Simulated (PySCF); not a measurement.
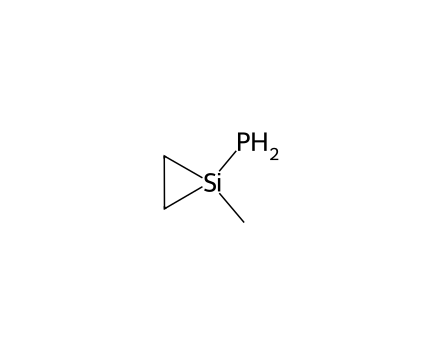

Structural formula above. Computed geometry: PBE0-D3(BJ)/def2-SVP optimisation. No frequency run is at hand to confirm it as a minimum.

What does the molecule look like in three dimensions?

Formula C₃H₉PSi. SMILES: `C[Si]1(P)CC1`. Independent rings (smallest set): 1 of 3 members. Coordination, clear cases only: 1 C tetrahedral; 1 P trigonal pyramidal.

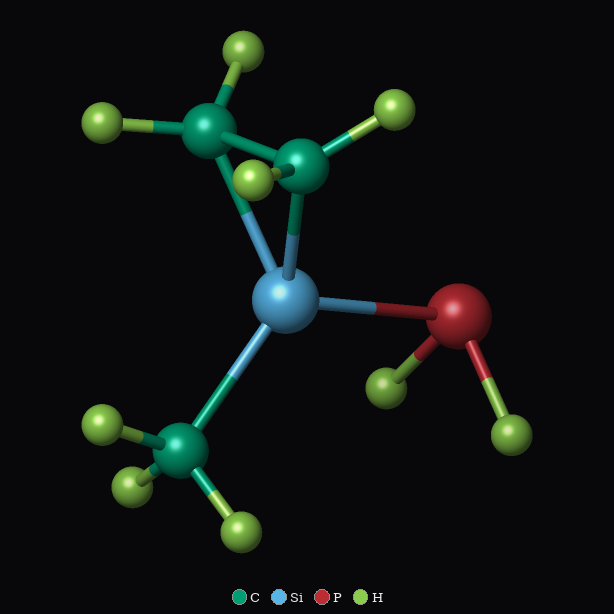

The PBE0-D3(BJ)/def2-SVP geometry optimisation behind this (14 atoms in its input) took 47 s of wall time on one thread of Arm Neoverse V2, with a peak memory of 0.49 GiB. The host was shared with other jobs, which can slow a run.
